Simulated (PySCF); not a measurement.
# C₅H₈FN: runs on many settings, part 2 of 2

PySCF 2.14.0. Atoms count from 0. The steps go on from the part before.

### 5 Nuclear shieldings: PBE0/pcSseg-1

Job settings and geometry (Å):

```
{"job": {"kind": "nmr", "xc": "PBE0", "basis": "pcSseg-1", "pop": true, "scf": {"conv": 1e-07, "guess": "sap"}}, "charge": 0, "multiplicity": 1}
N      2.410345    -0.982405    -0.523977
C      1.629021    -0.040605    -0.787105
C      0.470783     0.464724     0.017542
C     -0.229316    -0.491173     1.004684
C     -1.589340    -0.054723     0.435969
C     -0.866486     0.633242    -0.726654
F     -1.243456     1.931163    -0.963279
H      2.232684    -1.458665     0.360621
H      1.802695     0.490055    -1.721078
H      0.757570     1.410963     0.484150
H     -0.007829    -1.537119     0.795241
H     -0.066990    -0.295625     2.061882
H     -2.282426    -0.846204     0.162784
H     -2.099127     0.672573     1.063880
H     -0.922541     0.111789    -1.686572
```

Level: GIAO PBE0/pcSseg-1 NMR shielding, non-relativistic, gas phase.

Output:

```text
final grid: 121616 points
cycle   1  E = -320.8841247641  dE =  2.138e+01  |g| = 8.382e+00  |ddm| = 4.021e+01
cycle   2  E = -264.9994030004  dE =  5.588e+01  |g| = 1.596e+01  |ddm| = 4.074e+01
cycle   3  E = -329.2093581643  dE = -6.421e+01  |g| = 8.063e+00  |ddm| = 1.160e+01
cycle   4  E = -346.0082791534  dE = -1.680e+01  |g| = 3.391e+00  |ddm| = 7.941e+00
cycle   5  E = -330.6389892226  dE =  1.537e+01  |g| = 5.709e+00  |ddm| = 1.450e+01
cycle   6  E = -348.9590101014  dE = -1.832e+01  |g| = 1.578e+00  |ddm| = 1.408e+01
cycle   7  E = -349.1976392422  dE = -2.386e-01  |g| = 1.009e+00  |ddm| = 1.236e+00
cycle   8  E = -349.3503003735  dE = -1.527e-01  |g| = 7.667e-01  |ddm| = 1.044e+00
cycle   9  E = -349.4446886170  dE = -9.439e-02  |g| = 2.741e-01  |ddm| = 7.055e-01
cycle  10  E = -349.4574333635  dE = -1.274e-02  |g| = 1.220e-01  |ddm| = 2.634e-01
cycle  11  E = -349.4606322745  dE = -3.199e-03  |g| = 2.902e-02  |ddm| = 1.055e-01
cycle  12  E = -349.4607671089  dE = -1.348e-04  |g| = 6.929e-03  |ddm| = 2.612e-02
cycle  13  E = -349.4607761405  dE = -9.032e-06  |g| = 1.471e-03  |ddm| = 5.836e-03
cycle  14  E = -349.4607765949  dE = -4.544e-07  |g| = 3.598e-04  |ddm| = 1.483e-03
cycle  15  E = -349.4607766226  dE = -2.765e-08  |g| = 1.007e-04  |ddm| = 4.483e-04
converged SCF energy = -349.4607766226

GIAO shielding tensors (ppm)
atom      isotropic    diamagn.    paramagn.     s11        s22        s33       span
  0 N      -83.995     323.135    -407.129   -415.659    -94.267    257.942    673.601
  1 C        9.613     250.066    -240.454   -108.937     18.354    119.421    228.358
  2 C      134.105     254.399    -120.293    122.322    132.244    147.749     25.427
  3 C      173.976     249.538     -75.562    159.306    176.478    186.144     26.838
  4 C      158.772     251.586     -92.814    142.829    151.803    181.684     38.855
  5 C       95.928     246.359    -150.431     62.081     78.870    146.834     84.753
  6 F      353.930     471.551    -117.621    309.610    370.215    381.964     72.354
  7 H       20.938      34.686     -13.748     10.013     24.502     28.297     18.284
  8 H       23.508      28.640      -5.131     20.778     22.022     27.726      6.948
  9 H       28.595      31.580      -2.985     26.579     27.568     31.638      5.059
 10 H       30.265      32.387      -2.121     27.114     28.557     35.125      8.011
 11 H       29.782      30.872      -1.090     25.820     27.139     36.387     10.567
 12 H       29.424      29.845      -0.421     25.783     26.852     35.635      9.852
 13 H       29.370      30.044      -0.674     26.628     27.472     34.009      7.381
 14 H       26.719      30.887      -4.168     23.541     27.623     28.995      5.454
```

Run time: 17 s. Hardware: 1 thread of AMD EPYC 7R13, shared host; peak memory 0.91 GiB.

Shifts follow as δ = σ(reference) − σ, with reference shieldings (ppm) from runs at the same level and on the same kind of geometry: 1H TMS 31.72, 13C TMS 186.9, 19F CFCl3 170.9, 15N NH3 267.7. The references are single molecules in the gas phase, so shifts against H2O, NH3, PH3, H3PO4 or CFCl3 are not on the usual liquid scales and can be off by tens of ppm.

```
atoms                        environment  σ (ppm)  δ (ppm)  δ scaled to CDCl3
   C1                         C=N carbon      9.6    177.3              171.1
   C5                 sp3 CH bonded to F     95.9     91.0               86.9
   C2                   sp3 CH in a ring    134.1     52.8               49.6
   C4                  sp3 CH2 in a ring    158.8     28.2               25.6
   C3                  sp3 CH2 in a ring    174.0     12.9               10.7
   H7      hydrogen on an imine nitrogen    20.94    10.78                  –
   H8           hydrogen on a C=N carbon    23.51     8.21               7.84
  H14  hydrogen on an sp3 CH bonded to F    26.72     5.00               4.82
   H9    hydrogen on an sp3 CH in a ring    28.59     3.12               3.05
  H13   hydrogen on an sp3 CH2 in a ring    29.37     2.35               2.32
  H12   hydrogen on an sp3 CH2 in a ring    29.42     2.29               2.27
  H11   hydrogen on an sp3 CH2 in a ring    29.78     1.93               1.93
  H10   hydrogen on an sp3 CH2 in a ring    30.27     1.45               1.47
   N0                     imine nitrogen    -84.0    351.7                  –
   F6          fluorine on an sp3 carbon    353.9   -183.0                  –
```

The scaled column applies a straight-line fit of computed shieldings to shifts measured in CDCl3; 19F shifts take a fit of their own (root-mean-square error 0.16 ppm for H, 1.9 ppm for C).

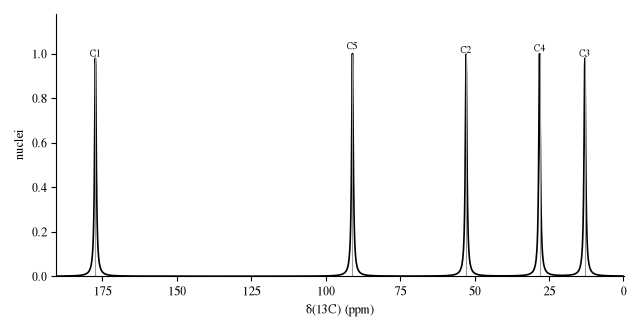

13C lines at the computed shifts, without couplings. Lines are broadened to a width of 0.66 ppm (Lorentzian).

The run also stored atomic charges by several schemes (e):

```
atoms  Mulliken    IAO  Hirshfeld  ESP fit
   N0     -0.34  -0.43      -0.24    -0.70
   C1      0.10   0.04       0.05     0.26
   C2     -0.32  -0.18      -0.04     0.00
   C3     -0.18  -0.27      -0.07    -0.12
   C4     -0.21  -0.29      -0.08    -0.14
   C5      0.23   0.18       0.07     0.25
   F6     -0.33  -0.32      -0.12    -0.30
```

ESP fit charges:

N0 -0.70; C1 0.26; C2 0.00; C3 -0.12; C4 -0.14; C5 0.25; F6 -0.30; H7 0.34; H8 0.04; H9 0.07; H10 0.07; H11 0.04; H12 0.05; H13 0.09; H14 0.05

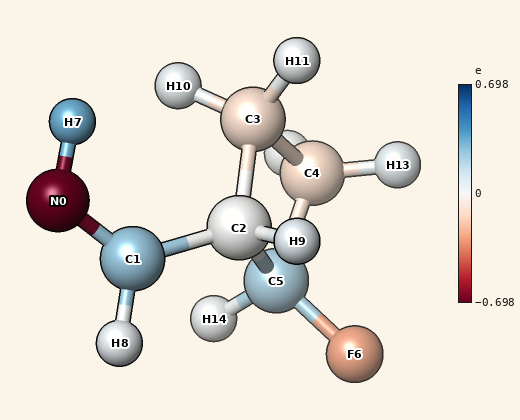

ESP fit charges, as colours on the atoms.

Mayer bond orders: N0–C1 2.08, C1–C2 0.96, C2–C3 1.01, C3–C4 1.05, C4–C5 1.03, C5–F6 0.88, C5–C2 0.97.

Ring of atoms C2, C3, C4, C5: NICS(0) -2.9, NICS(1) -1.8, NICS(1)zz 2.4 ppm (means of both faces; NICS(1) differs between them: -0.4 and -3.2). The ring holds saturated atoms, so no π current runs round it: these values come from its σ bonds, any local π bonds and neighbouring rings, and say nothing of aromaticity.

### 6 NMR shieldings: PBE0/STO-3G

The job, as its differences from that of step 5:

```diff
@@ -1,2 +1,2 @@
-{"job": {"kind": "nmr", "xc": "PBE0", "basis": "pcSseg-1", "pop": true, "scf": {"conv": 1e-07, "guess": "sap"}}, "charge": 0, "multiplicity": 1}
+{"job": {"kind": "nmr", "xc": "PBE0", "basis": "STO-3G", "pop": false, "scf": {"aux": "def2-qzvpp-jkfit"}, "grid": 3}, "charge": 0, "multiplicity": 1}
 N      2.410345    -0.982405    -0.523977
```

Level: GIAO PBE0/STO-3G NMR shielding, non-relativistic, gas phase.

Output:

```text
final grid: 177224 points
cycle   1  E = -344.9153100818  dE =  1.132e+00  |g| = 5.180e-01  |ddm| = 5.000e+00
cycle   2  E = -344.8382004079  dE =  7.711e-02  |g| = 7.732e-01  |ddm| = 1.573e+00
cycle   3  E = -345.0081782891  dE = -1.700e-01  |g| = 9.422e-02  |ddm| = 9.430e-01
cycle   4  E = -345.0107845577  dE = -2.606e-03  |g| = 2.919e-02  |ddm| = 1.486e-01
cycle   5  E = -345.0110187564  dE = -2.342e-04  |g| = 5.325e-03  |ddm| = 3.669e-02
cycle   6  E = -345.0110278083  dE = -9.052e-06  |g| = 8.019e-04  |ddm| = 8.080e-03
cycle   7  E = -345.0110279915  dE = -1.832e-07  |g| = 1.908e-04  |ddm| = 1.106e-03
cycle   8  E = -345.0110280022  dE = -1.070e-08  |g| = 3.359e-05  |ddm| = 2.870e-04
cycle   9  E = -345.0110280025  dE = -3.096e-10  |g| = 9.266e-06  |ddm| = 4.962e-05
converged SCF energy = -345.0110280025

GIAO shielding tensors (ppm)
atom      isotropic    diamagn.    paramagn.     s11        s22        s33       span
  0 N       20.719     310.561    -289.842   -324.851     72.310    314.699    639.550
  1 C      110.944     252.444    -141.500     12.473    131.965    188.396    175.922
  2 C      195.005     247.580     -52.575    183.195    198.575    203.245     20.050
  3 C      210.544     248.297     -37.753    199.826    206.869    224.936     25.110
  4 C      206.142     248.700     -42.559    192.117    203.355    222.952     30.835
  5 C      168.275     251.286     -83.010    137.645    162.026    205.155     67.511
  6 F      420.701     453.232     -32.531    378.904    427.009    456.189     77.285
  7 H       20.571      31.695     -11.124      6.929     26.323     28.462     21.534
  8 H       25.004      30.052      -5.048     21.269     23.716     30.026      8.757
  9 H       30.486      32.033      -1.546     25.912     28.476     37.072     11.160
 10 H       31.512      33.354      -1.842     27.581     29.196     37.759     10.177
 11 H       31.484      31.685      -0.201     27.013     27.750     39.688     12.675
 12 H       31.480      30.836       0.644     27.091     27.397     39.953     12.862
 13 H       31.160      30.967       0.193     27.426     27.742     38.313     10.887
 14 H       30.146      31.892      -1.746     26.927     28.215     35.295      8.368
```

Wall time 4 s (1 thread of AMD EPYC 7R13, shared host); peak memory 0.69 GiB.

Key values: δ C1 125.2, C5 67.9, C2 41.2, C4 30.0, H7 12.45, H8 8.01 ppm.

### 7 Side by side: NMR shifts

Shifts (ppm) of some atoms, chosen among heavy atoms and hydrogens apart, with basis size and wall time:

```
          run     C1    C5    C3     H7   H14     N0      F6  functions  time
PBE0/pcSseg-1  177.3  91.0  12.9  10.78  5.00  351.7  -183.0        159  17 s
  PBE0/STO-3G  125.2  67.9  25.6  12.45  2.87  275.7  -123.6         43   4 s
```

### 8 Outcome

What follows sums up all 2 parts.

```
                                     quantity                                                value
largest coupling of the table (PBE0/pcSseg-1)                             1J(C,F) C5–F6, -216.9 Hz
         lowest singlet (wB97X-D/aug-cc-pVDZ)                          5.33 eV (232 nm), f = 0.003
     brightest single state of those computed                          state 6, 7.92 eV, f = 0.044
                               lowest triplet                                              4.55 eV
       13C shifts against TMS (PBE0/pcSseg-1)                    177.3, 91.0, 52.8, 28.2, 12.9 ppm
        1H shifts against TMS (PBE0/pcSseg-1)  10.78, 8.21, 5.00, 3.12, 2.35, 2.29, 1.93, 1.45 ppm
       15N shifts against NH3 (PBE0/pcSseg-1)                                            351.7 ppm
     19F shifts against CFCl3 (PBE0/pcSseg-1)                                           -183.0 ppm
                     range of the shift of N0                                   275.7 to 351.7 ppm
                property runs in this session      5, of which 1 failed and 1 gave unsound results
```

Single values in the summary come from the first sound run of each kind (PBE0/pcSseg-1; wB97X-D/aug-cc-pVDZ; PBE0/pcSseg-1), which need not be the best level. In the run at PBE0/pcSseg-1, the largest coupling of the table is C5–F6, -216.9 Hz, of which the Fermi-contact term gives -254.4 Hz. Couplings across rotatable bonds belong to this one conformer; where others are populated, the observed values are averages. The first singlet state (HOMO→LUMO+4 0.73) lies at 5.33 eV and is weak; of the 6 states computed, the strongest absorption comes from state 6 at 7.92 eV (the last computed, so partners may be missing). The lowest triplet lies 0.79 eV below the lowest singlet. At PBE0/pcSseg-1: The widest tensor belongs to N0: span 674 ppm, with a paramagnetic part of -407 ppm. Across the 2 runs the shift of N0 moves most, between 275.7 (PBE0/STO-3G) and 351.7 ppm (PBE0/pcSseg-1). A minimal basis is unusable for shieldings, so that end is no result. Couplings from bases without tight functions are rough.
